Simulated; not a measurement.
# Run report: GaSiH$_{7}$S, nudged elastic band (part 1 of 2)

- system: GaSiH$_{7}$S
- method: RKS BHLYP-D4/def2-SVP

The run did not end well. One setting was made poor on purpose. It belongs to a series of runs on one base structure; here: band between the two ends.

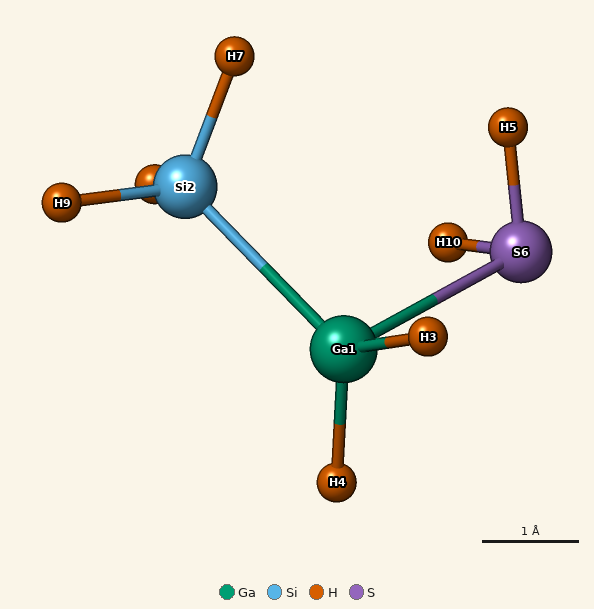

*The starting structure (ball-and-stick view, seen at a tilt; atoms are numbered from 1 in the order of the input). Sticks mark near contacts.*

Bond lengths as drawn: Ga–H 1.57 Å, Ga–S 2.68 Å, Ga–Si 2.42 Å, H–S 1.34 Å and H–Si 1.49 Å.

### Outcome

```csv
quantity,value
outcome,not converged
"highest image above the start (band not converged)",1.301 eV
"highest image above the end",1.784 eV
hardware,"2 threads of AMD EPYC (Zen 4), 16 GiB of memory available, shared host"
wall time,40 s (CPU time 75 s)
peak memory,0.26 GiB
```

### What went wrong

The run did not converge: “NEB band did not converge after 3 iterations: max|band force component| = 7.62e-1 eV/Å (threshold 3.0e-2); raise `neb.max_iterations` in a new run, which can start from the last band evaluated (`neb.initial_path`, with `crystal.atoms` and `neb.final_atoms` set to its first and last images), add images, or start from endpoints closer to local minima …” Its last values aren't those of a finished run. A deliberately poor setting: few iterations.

### The input
```yaml
crystal:
  periodic: [false, false, false]
  atoms:
    - { symbol: Ga, position_ang: [-0.080184, -1.367192, -0.010624] }
    - { symbol: Si, position_ang: [1.438029, 0.480628, -0.378025] }
    - { symbol: H, position_ang: [-0.752378, -2.074045, -1.241664] }
    - { symbol: H, position_ang: [-0.086462, -2.098421, 1.380017] }
    - { symbol: H, position_ang: [-2.032882, 1.10662, -0.418084] }
    - { symbol: S, position_ang: [-2.183516, 0.195468, 0.555585] }
    - { symbol: H, position_ang: [0.947772, 1.363239, -1.475281] }
    - { symbol: H, position_ang: [1.527631, 1.346951, 0.832217] }
    - { symbol: H, position_ang: [2.82487, 0.077065, -0.729217] }
    - { symbol: H, position_ang: [-1.602879, 0.969688, 1.485078] }
basis:
  gaussian: { orbitals: def2-SVP }
hamiltonian:
  xc: { name: BHLYP }
  dispersion: d4
neb:
  order_check: false
  images: 7
  f_tol: 0.03
  max_iterations: 3
  final_atoms:
    - { symbol: Ga, position_ang: [-1.01166664, -1.27425422, 0.29109301] }
    - { symbol: Si, position_ang: [1.50017625, 0.97216943, -0.68031581] }
    - { symbol: H, position_ang: [-0.93994906, -1.95525872, -1.10527647] }
    - { symbol: H, position_ang: [0.10022163, -1.31691234, 1.38252579] }
    - { symbol: H, position_ang: [0.04569066, 0.65282136, -0.6384886] }
    - { symbol: S, position_ang: [-2.94877963, -0.33712182, 0.79638227] }
    - { symbol: H, position_ang: [1.72181541, 1.95284299, -1.76415282] }
    - { symbol: H, position_ang: [1.89001691, 1.54106071, 0.62697581] }
    - { symbol: H, position_ang: [2.24699329, -0.27514326, -0.9458833] }
    - { symbol: H, position_ang: [-2.60451782, 0.03979686, 2.0371421] }
  initial_path:
    images:
      - { positions_ang: [[-0.080184, -1.367192, -0.010624], [1.438029, 0.480628, -0.378025], [-0.752378, -2.074045, -1.241664], [-0.086462, -2.098421, 1.380017], [-2.032882, 1.10662, -0.418084], [-2.183516, 0.195468, 0.555585], [0.947772, 1.363239, -1.475281], [1.527631, 1.346951, 0.832217], [2.82487, 0.077065, -0.729217], [-1.602879, 0.969688, 1.485078]] }
      - { positions_ang: [[-0.16274667, -1.35828866, 0.02671475], [1.37315466, 0.55983516, -0.40040414], [-0.6915717, -2.15233666, -1.18379342], [-0.09275108, -2.01694605, 1.43847556], [-1.69126117, 0.9764427, -0.36700834], [-2.2427441, 0.24534292, 0.45321242], [0.99443902, 1.55070378, -1.38493757], [1.61577235, 1.25116292, 0.82904961], [2.62767593, 0.04600315, -0.87818874], [-1.72996624, 0.89808174, 1.46688185]] }
      - { positions_ang: [[-0.24530934, -1.34938533, 0.0640535], [1.30828031, 0.63904232, -0.42278328], [-0.6307654, -2.23062832, -1.12592284], [-0.09904016, -1.93547111, 1.49693412], [-1.34964035, 0.8462654, -0.31593268], [-2.30197219, 0.29521785, 0.35083984], [1.04110604, 1.73816856, -1.29459414], [1.7039137, 1.15537484, 0.82588223], [2.43048186, 0.0149413, -1.02716047], [-1.85705348, 0.82647548, 1.44868571]] }
      - { positions_ang: [[-0.32787201, -1.34048199, 0.10139225], [1.24340597, 0.71824948, -0.44516242], [-0.56995911, -2.30891998, -1.06805225], [-0.10532924, -1.85399616, 1.55539268], [-1.00801952, 0.7160881, -0.26485702], [-2.36120029, 0.34509277, 0.24846727], [1.08777307, 1.92563335, -1.20425071], [1.79205505, 1.05958676, 0.82271484], [2.23328779, -0.01612055, -1.17613221], [-1.98414072, 0.75486923, 1.43048956]] }
      - { positions_ang: [[-0.41043468, -1.33157866, 0.138731], [1.17853163, 0.79745663, -0.46754155], [-0.50915281, -2.38721164, -1.01018167], [-0.11161832, -1.77252121, 1.61385124], [-0.6663987, 0.5859108, -0.21378136], [-2.42042839, 0.39496769, 0.14609469], [1.13444009, 2.11309813, -1.11390728], [1.88019641, 0.96379868, 0.81954746], [2.03609372, -0.04718239, -1.32510395], [-2.11122796, 0.68326297, 1.41229342]] }
      - { positions_ang: [[-0.56074267, -1.31724755, 0.17682151], [1.25894278, 0.84113483, -0.52073512], [-0.61685187, -2.27922341, -1.03395537], [-0.05865833, -1.658619, 1.55601988], [-0.48837636, 0.60263844, -0.31995817], [-2.5525162, 0.21194531, 0.30866658], [1.28128392, 2.07303434, -1.27646866], [1.88265153, 1.10811419, 0.77140455], [2.08881861, -0.10417261, -1.23029878], [-2.23455042, 0.52239644, 1.56850559]] }
      - { positions_ang: [[-0.71105066, -1.30291644, 0.21491201], [1.33935394, 0.88481303, -0.57392868], [-0.72455093, -2.17123518, -1.05772907], [-0.00569834, -1.54471678, 1.49818852], [-0.31035402, 0.61936608, -0.42613498], [-2.68460401, 0.02892294, 0.47123848], [1.42812775, 2.03297056, -1.43903005], [1.88510666, 1.2524297, 0.72326164], [2.14154351, -0.16116283, -1.13549362], [-2.35787289, 0.36152991, 1.72471776]] }
      - { positions_ang: [[-0.86135865, -1.28858533, 0.25300251], [1.41976509, 0.92849123, -0.62712224], [-0.83225, -2.06324695, -1.08150277], [0.04726165, -1.43081456, 1.44035715], [-0.13233168, 0.63609372, -0.53231179], [-2.81669182, -0.15409944, 0.63381037], [1.57497158, 1.99290678, -1.60159143], [1.88756178, 1.39674521, 0.67511872], [2.1942684, -0.21815304, -1.04068846], [-2.48119535, 0.20066339, 1.88092993]] }
      - { positions_ang: [[-1.01166664, -1.27425422, 0.29109301], [1.50017625, 0.97216943, -0.68031581], [-0.93994906, -1.95525872, -1.10527647], [0.10022163, -1.31691234, 1.38252579], [0.04569066, 0.65282136, -0.6384886], [-2.94877963, -0.33712182, 0.79638227], [1.72181541, 1.95284299, -1.76415282], [1.89001691, 1.54106071, 0.62697581], [2.24699329, -0.27514326, -0.9458833], [-2.60451782, 0.03979686, 2.0371421]] }
```

Run as:
```bash
dft run input.yaml --threads 2 --pin off --max-ram 3072MiB --backend cpu --events-out ev --progress --plain --runs-dir out
```

### Log
```
Engine: dft, x86_64-unknown-linux-gnu
Functional definition: BHLYP
  parameter a = 0.5
  exchange = (1 - a)*b88_x + a*exact_x
  correlation = lyp_c
1067 factors; integrals over basis functions are off by at most 3.0e-4 eV
mean field evaluation 1: about -71190.5514 eV, gradient 1.5e1 eV
mean field evaluation 2: about -71191.0587 eV, gradient 1.1e1 eV
mean field evaluation 4: about -71191.1990 eV, gradient 3.9e-1 eV
mean field evaluation 8: about -71191.1970 eV, gradient 1.3e-2 eV
mean field -71191.19696850 eV, -2616.2282334661 hartree, gradient 3.7e-5 eV, S^2 0.000000; 0 other end points of the search recorded, 0 dependent functions left out
the calculation of the forces begins
reference -71191.19716470 eV, -2616.2282406762 hartree; 34, 34 occupied and 69, 69 virtual orbitals, 1067 factors
1066 factors; integrals over basis functions are off by at most 8.9e-4 eV
mean field evaluation 16: about -71191.3056 eV, gradient 1.6e1 eV
mean field -71191.72848672 eV, -2616.2477664004 hartree, gradient 5.1e-5 eV, S^2 0.000000; 0 other end points of the search recorded, 0 dependent functions left out
[... from here on the field's lines of each further geometry are left out, up to the last ...]
NEB iter   1: max|band force component| = 2.802e0 eV/Å  barrier→ = 1.5625 eV  barrier← = 2.0455 eV  Δτ_max = 0.2000 Å  (207 SCF iters)
NEB iter   2: max|band force component| = 1.306e0 eV/Å  barrier→ = 1.3206 eV  barrier← = 1.8035 eV  Δτ_max = 0.2000 Å  (190 SCF iters)
the calculation of the forces begins
reference -71191.56383186 eV, -2616.2417154456 hartree; 34, 34 occupied and 69, 69 virtual orbitals, 1067 factors
these checks for a lower state are left out or cut short: starts, cluster_reference, orbital_swaps, neighbouring_geometries, increment
1067 factors; integrals over basis functions are off by at most 8.6e-4 eV
mean field -71191.69051081 eV, -2616.2463708111 hartree, gradient 4.2e-5 eV, S^2 0.000000; 0 other end points of the search recorded, 0 dependent functions left out
the calculation of the forces begins
reference -71191.69070328 eV, -2616.2463778844 hartree; 34, 34 occupied and 69, 69 virtual orbitals, 1067 factors
NEB iter   3: max|band force component| = 7.622e-1 eV/Å  barrier→ = 1.3011 eV  barrier← = 1.7840 eV  Δτ_max = 0.1701 Å  (185 SCF iters)
```

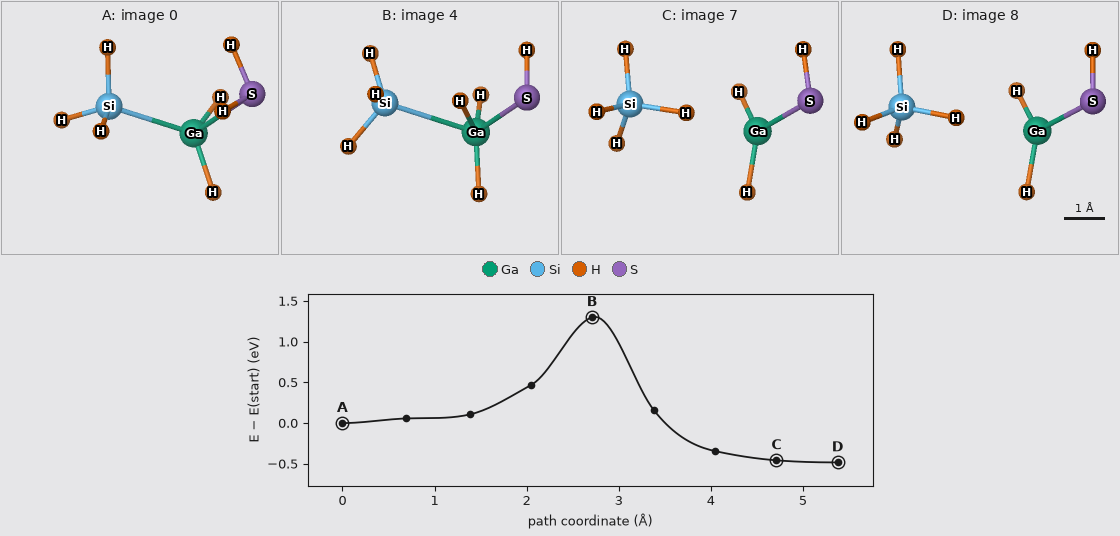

*Images of the last band (counted from 0; ball-and-stick, seen at a tilt) above the energy along the path; the line is a cubic interpolation that uses the forces.*

The highest image is number 4, 1.301 eV above the start and 1.784 eV above the end; the end lies 0.483 eV below the start. The path is 5.38 Å long. The band had not converged after 3 iterations.
